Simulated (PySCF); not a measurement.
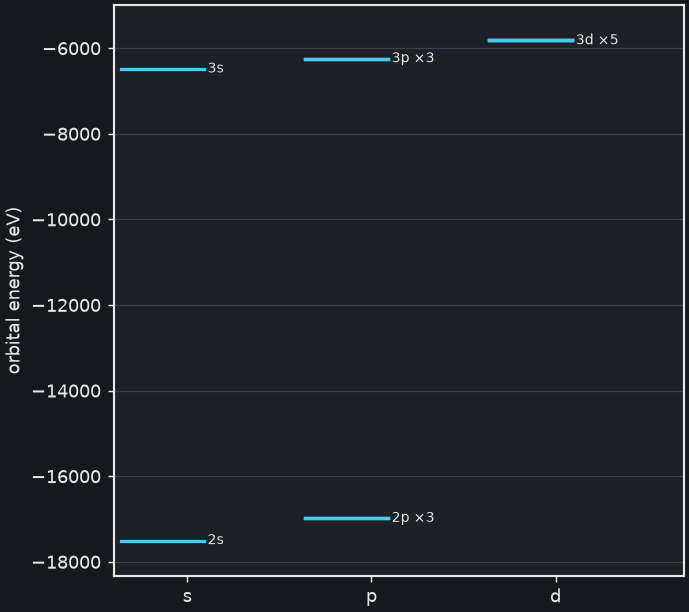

**Figure 1.** Orbital energies of the mean field, from the top down to −17.50 keV, by angular momentum; ×n counts the orbitals under one label. The highest filled orbital is 3d at −5818 eV, the lowest empty one s at −3045 eV.

# Atomic calculation, with input and output: Po⁵⁶⁺

Po⁵⁶⁺, configuration 1s2 2s2 2p6 3s2 3p6 3d10, multiplicity 1. Computed at this level: unrestricted HF, even-tempered 16s10p7d4f3g, non-relativistic, point nucleus (PySCF).

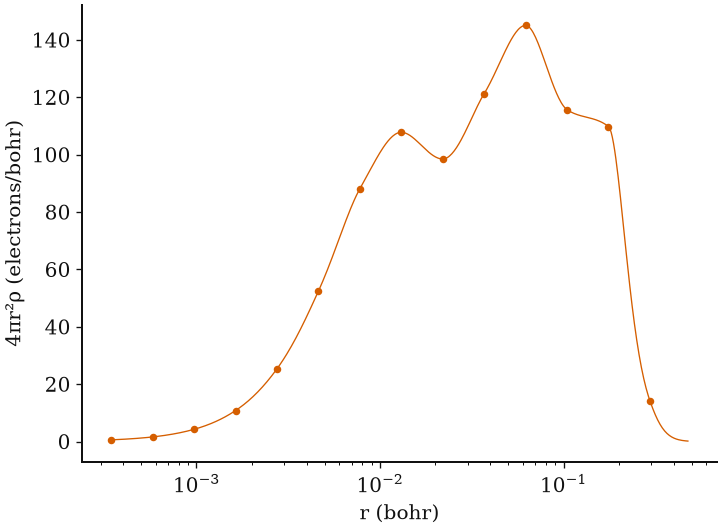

**Figure 2.** Spherically averaged radial density 4πr²ρ of the mean field; markers are the stored points, which are sparse, and the line is a monotone interpolation between them. The largest stored value is 145 electrons/bohr at r = 0.062 bohr. Root-mean-square radii of the shells: 1s 0.0208, 2p 0.0701, 2s 0.0817, 3d 0.164, 3p 0.189, 3s 0.197 bohr.

These pictures come from the run below.

### Input
```python
from pyscf import gto, scf, dft, mp, cc
mol = gto.M(atom="Po 0 0 0", charge=56, spin=0, symmetry="D2h",
            basis=gto.etbs([(0, 16, 15, 2.5), (1, 10, 19, 2.5), (2, 7, 19, 2.5), (3, 4, 79, 2.7), (4, 3, 120, 2.7)]))
mf = scf.UHF(mol)
mf.irrep_nelec = {'Ag': (5, 5), 'B1g': (1, 1), 'B2g': (1, 1), 'B3g': (1, 1), 'B1u': (2, 2), 'B2u': (2, 2), 'B3u': (2, 2)}
mf.kernel()
```

The script is an equivalent of what the driver set up; the driver started from orbitals of its own, so the log can be shorter than this script's would be, and it computed the properties (radii, ⟨L²⟩, response) afterwards. It held the occupations shell by shell, which the script's counts by irreducible representation don't always enforce.

### Log (extracts)
```
damping factor = 0
level_shift factor = 0
DIIS = <class 'pyscf.scf.diis.CDIIS'>
diis_start_cycle = 1
diis_space = 10
diis_damp = 0
SCF conv_tol = 1e-09
SCF conv_tol_grad = None
number electrons alpha = 14  beta = 14
cycle= 1 E= -18185.0758019085  delta_E= -6.55e-11  |g|= 1.83e-06  |ddm|= 5.13e-07
converged SCF energy = -18185.0758019085  <S^2> = -1.0658141e-14  2S+1 = 1
```

### Results in brief

- outcome: converged
- total energy: −18185.0758 hartree
- kinetic energy: 18188.0698 hartree
- −E/T (1 by the virial theorem at the basis-set limit): 0.9998
- static polarisability: 0.000841 bohr³
- C₆ of the like pair: 8.49×10⁻⁵ hartree bohr⁶
- SCF iterations: 1
- hardware: 1 CPU thread, shared host
- CPU time: 11 s (integrals apart)

### Remarks

Relativity is left out, which matters for an atom this heavy.
